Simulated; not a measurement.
# Ba on the Cu(111) surface

Ba atoms on one face of a Cu(111) slab of four planes, one for every nine atoms of the outermost plane. The atoms were relaxed with RPBE. Deeper planes are drawn paler.

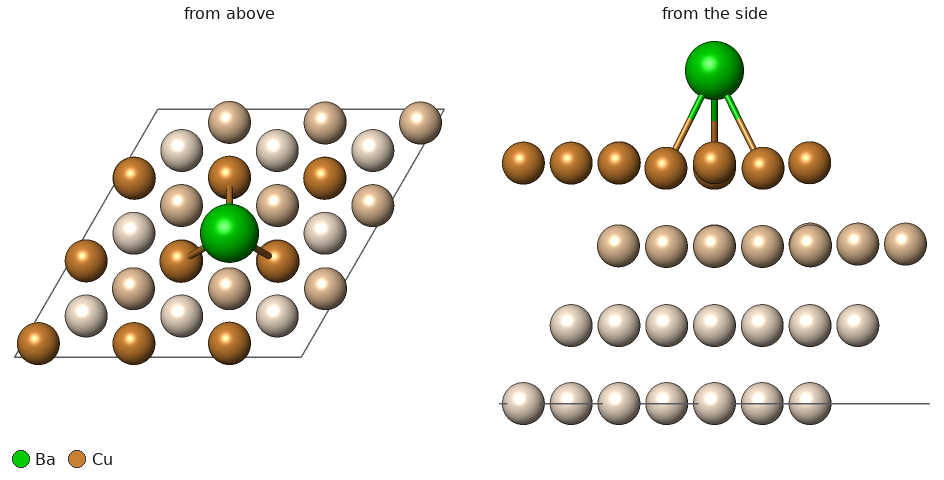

Each Ba sits in a hollow between three atoms, 2.52 Å above the outermost plane of Cu, with Ba–Cu distances of 3.01 Å. No atom of the second plane lies below it, which makes it the fcc hollow. Whether another site would be lower in energy isn't told by this run.

Measured cost: 25 min on 4 threads of Arm Neoverse V2, shared host (relaxation of atoms, RPBE, BaCu36, 37 atoms, k-mesh 5×5×1, cutoff 420 eV).
